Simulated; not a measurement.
**Single-point calculation, with input and output: Li₃ReBi**

- system: Li₃ReBi (Pm-3m, 5 atoms in the cell)
- method: DFT PBE, scalar-relativistic, plane waves, PAW, no spin polarisation

The structure was made by swapping elements on the sites of another compound; it need not be a known phase. It belongs to a series of runs on one base structure; here: cubic perovskite type (Pm-3m, No. 221). Figures and captions count atoms from 1; the log counts them from 0 in places.

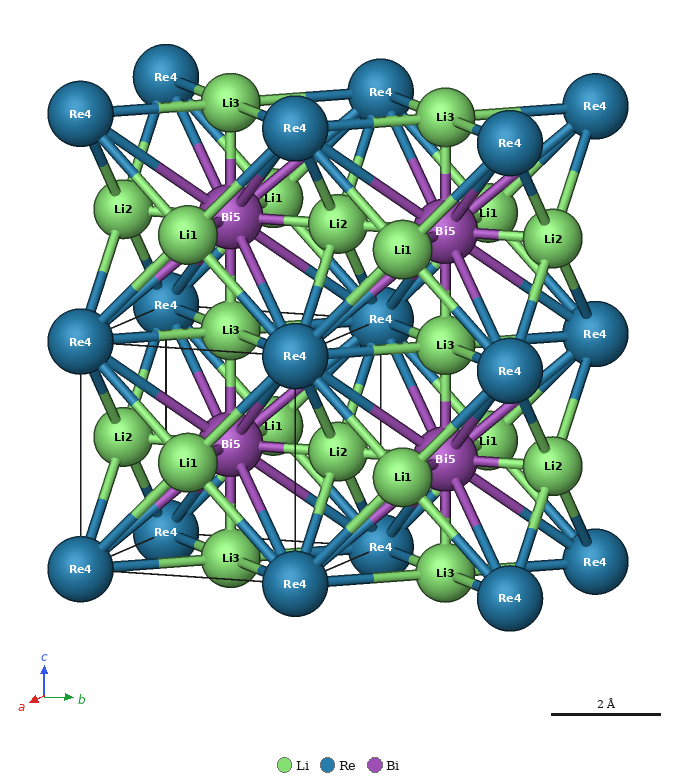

Fig. 1: The input geometry (ball-and-stick view of the cell of the calculation, repeated 1 × 2 × 2, seen slightly off an axis; atoms are numbered from 1 in the order of the input). An atom can appear more than once, as a periodic image.

The input
```yaml
crystal:
  lattice:
    - [4.2585796908, 0.0, 0.0]
    - [0.0, 4.2585796908, 0.0]
    - [0.0, 0.0, 4.2585796908]
  atoms:
    - { symbol: Li, position: [0.0, 0.5, 0.5] }
    - { symbol: Li, position: [0.5, 0.0, 0.5] }
    - { symbol: Li, position: [0.5, 0.5, 0.0] }
    - { symbol: Re, position: [0.0, 0.0, 0.0] }
    - { symbol: Bi, position: [0.5, 0.5, 0.5] }
basis:
  ecutwfc: 420
kpoints:
  mp_grid: { grid: [4, 4, 4] }
hamiltonian:
  xc: pbe
scf:
  occupations: { method: gaussian, width: 0.1 }
  lower_state_search: "off"
output:
  forces: true
  stress: true
  eigenvalues: true
```

Run on 1 thread of Arm Neoverse V2, 24 GiB of memory available, shared host.

Launched with:
```bash
dft run input.yaml --threads 1 --pin off --max-ram 2560MiB --backend cpu --events-out ev --progress --plain --runs-dir out
```

Log
```
Engine: dft, aarch64-unknown-linux-gnu
Pseudopotentials: kind: paw
Pseudopotential: Li, paw, valence charge 3, recommended cutoff 420 eV (normal), Li.paw
Pseudopotential: Re, paw, valence charge 15, recommended cutoff 420 eV (normal), Re.paw
Pseudopotential: Bi, paw, valence charge 15, recommended cutoff 420 eV (normal), Bi.paw
Functional definition: PBE
  parameter kappa = 0.804
  parameter beta = 0.06672455060314922
  exchange = pbe_x(kappa = kappa, mu = beta*pi^2/3)
  correlation = pbe_c(beta = beta)
Crystal: 5 atoms, lattice volume = 77.231 Å³
Basis set: ecut = 420 eV, 1503 PW (Γ), exchange–correlation on 60×60×60 points (8 copies of the dense FFT grid, shifted against one another)
Bands: 25, of which v1, the nominal top of the filled ones, is band 20 counted from 1 (19 counted from 0)
Symmetry: 48 space group operations
Space group: Pm-3m (ITA 221), of the structure as read, at distance tolerance 4.3e-5 Å
k-points: 10 of 64
Non-local potential: Li, projectors of the file, l = 0: 3, l = 1: 2, l = 2: 1
Non-local potential: Re, projectors of the file, l = 0: 3, l = 1: 2, l = 2: 2, l = 3: 1
Non-local potential: Bi, projectors of the file, l = 0: 2, l = 1: 2, l = 2: 2, l = 3: 2
PAW form: soft (Blöchl's): semilocal exchange-correlation on the pseudo side does not see the compensation charge
PAW one-centre angular grid: Li, 110 points (default); XC on 64 Gauss nodes
PAW one-centre angular grid: Re, 590 points (default); XC on 64 Gauss nodes
PAW one-centre angular grid: Bi, 590 points (default); XC on 64 Gauss nodes
Initial density: superposition of atomic densities (neutral atoms: chi_scale 0, normalization atom), corrected by the library's trained network
Initial wavefunctions: pseudopotential atomic-orbital guess
Functional: x = pbe(κ = 0.804, μ = 0.2195149727645171), c = pbe(β = 0.06672455060314922)
SCF iter   1: F=—  HF=-23869.988012 eV  |F-HF|=—  |Δ(HF+E_count)|=         —  Δρ=1.61e-2  dr2=6.05e-2  ethr=1.77e-3  ⟨swp⟩=6.3  Hψ=1022  notcnv=0
preconditioner: auto → Resta (q_TF=auto, 2.435 Å⁻¹)  ε∞=9.1  [insulator: Δε(μ)=0.287 eV  Ē_g=5.757 eV  σ=0.100 eV  W_gap=0.51  n_scr=18 (ndim 8)  ℏωp=16.4 eV  f_vac=0.000  D(μ)=7.64/eV (n_scr^D=92)  ε∞_Penn≈9.1]
SCF iter   2: F=—  HF=-23869.986147 eV  |F-HF|=—  |Δ(HF+E_count)|=   1.86e-3  Δρ=8.67e-3  dr2=2.05e-2  ethr=1.55e-4  ⟨swp⟩=1.0  Hψ=330  notcnv=0
SCF iter   3: F=—  HF=-23869.985330 eV  |F-HF|=—  |Δ(HF+E_count)|=   8.17e-4  Δρ=6.08e-4  dr2=2.57e-4  ethr=5.26e-5  ⟨swp⟩=1.0  Hψ=247  notcnv=0
SCF iter   4: F=—  HF=-23869.985442 eV  |F-HF|=—  |Δ(HF+E_count)|=   1.12e-4  Δρ=1.02e-4  dr2=4.30e-6  ethr=6.59e-7  ⟨swp⟩=2.1  Hψ=347  notcnv=0
SCF iter   5: F=—  HF=-23869.985618 eV  |F-HF|=—  |Δ(HF+E_count)|=   1.77e-4  Δρ=2.27e-5  dr2=6.44e-7  ethr=1.10e-8  ⟨swp⟩=2.3  Hψ=445  notcnv=0
SCF iter   6: F=-23869.985618 eV  HF=-23869.985618 eV  |F-HF|=9.79e-9  |Δ(HF+E_count)|=   3.21e-8  Δρ=7.50e-6  dr2=3.04e-8  ethr=2.56e-10  ⟨swp⟩=7.1  Hψ=1110  notcnv=0
SCF 1 converged in 6 iterations: F = -23869.985618 eV  dr2 = 3.04e-8
  greatest PAW one-centre occupation: 1.000 electrons in one spin orbital (limit 2), on the Li atom at site 2 (counted from 0), in its partial waves of l = 0
SCF converged after 6 iterations
Free energy (F): -23869.985618 eV
Harris-Foulkes:  -23869.985618 eV  (|F-HF|=9.79e-9)
Internal energy: -23869.946861 eV  (E = F + TS)
E sigma→0 (E₀):  -23869.966240 eV
Entropy (-TS):   -0.038758 eV (-7.752 meV/atom)
Fermi energy:    10.642192 eV
--- Per-component energies (eV) ---
  E_band       = -558.856874
  E_kinetic    = 915.660836
  E_local      = -3099.639902  (includes V_loc(G=0)·N_el)
  E_nonlocal   = 514.661122
  E_hartree    = 1032.439298
  E_xc         = -586.287059
  E_vxc        = -488.731225  (∫ρ·V_xc dr)
  E_paw        = -19385.659660  (= ΣΔE_a)
  E_vpaw       = -465.683629  (= ΣTr[D̂ρ^β])
  E_aug_tail   = -0.000483  (compensation charges beyond the density's cutoff)
  E_ewald      = -3261.121014
  E_smearing   = -0.038758  (= −TS)
  E_closure    = 0.000000  (closes the sum)
  Σ components = -23869.985618   (vs F -23869.985618, Δ=0.00e0)
--- Forces (eV/Å), atoms counted from 1 ---
  atom   1  Li     0.00000000     0.00000000     0.00000000
  atom   2  Li    -0.00000000    -0.00000000     0.00000000
  atom   3  Li     0.00000000    -0.00000000     0.00000000
  atom   4  Re    -0.00000000     0.00000000    -0.00000000
  atom   5  Bi     0.00000000    -0.00000000    -0.00000000
  max |Σ_I F_I| component: 3.63e-29 eV/Å
--- Stress (GPa, compression-positive) ---
       18.733346       0.000000       0.000000
        0.000000      18.733346      -0.000000
        0.000000       0.000000      18.733346
  P = ⅓ Tr σ = 18.7333 GPa (187.333 kbar)
--- Band table (eV; the first three rows and the last of 10) ---
  k-point 0: bands = ["-69.0186", "-35.7037", "-35.6769", "-35.6769", "-30.8808", "-30.8808", "-30.8808", "-12.9782", "-12.9782", "-12.8504", "-12.8504", "-12.8504", "-1.2937", "7.6288", "7.6288", "7.6288", "8.0659", "9.2123", "9.2123", "10.3103", "10.3103", "10.3103", "16.5836", "16.5836", "16.5836"]
  k-point 1: bands = ["-69.0186", "-35.6991", "-35.6768", "-35.6759", "-30.8822", "-30.8807", "-30.8807", "-13.0163", "-12.9779", "-12.8541", "-12.8541", "-12.8501", "-1.2689", "5.8465", "7.6019", "7.6019", "9.1477", "9.6037", "10.3336", "10.6483", "10.6483", "10.7618", "14.9444", "15.1390", "15.1390"]
  k-point 2: bands = ["-69.0186", "-35.6950", "-35.6768", "-35.6745", "-30.8837", "-30.8806", "-30.8806", "-13.0544", "-12.9777", "-12.8578", "-12.8578", "-12.8498", "-1.2419", "5.1279", "7.5623", "7.5623", "9.0849", "10.3573", "10.6730", "11.2623", "11.2623", "12.0270", "13.5075", "13.7172", "13.7172"]
  k-point 9: bands = ["-69.0185", "-35.6743", "-35.6743", "-35.6743", "-30.8837", "-30.8837", "-30.8837", "-13.0906", "-13.0906", "-12.8656", "-12.8656", "-12.8656", "-1.4657", "7.4581", "7.4581", "7.4581", "10.0440", "10.0440", "10.0440", "10.3888", "10.8734", "10.8734", "12.1963", "12.1963", "12.1963"]
```

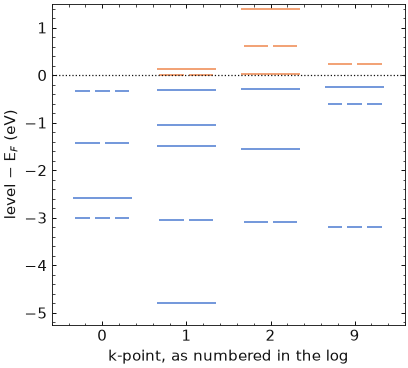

Fig. 2: Kohn–Sham levels near the Fermi level (dotted) at the few k-points that the log prints; levels within 0.02 eV of each other stand side by side. The system is metallic on the full mesh.

Results in brief

- outcome: converged
- space group (tolerance 0.01 Å): Pm-3m (221)
- electrons treated: 39
- free energy: −23869.9856 eV
- Fermi energy: 10.642 eV
- gap on the k-point mesh: none (metallic)
- pressure: 18.73 GPa
- largest force (length of the vector): under 0.001 eV/Å
- wall time: 1.2 s
- peak memory: 0.32 GiB

Notes

Spin–orbit coupling is left out, which matters for Bi and Re. The cell is under a pressure of 18.7 GPa at this level, so it is not at its equilibrium volume.
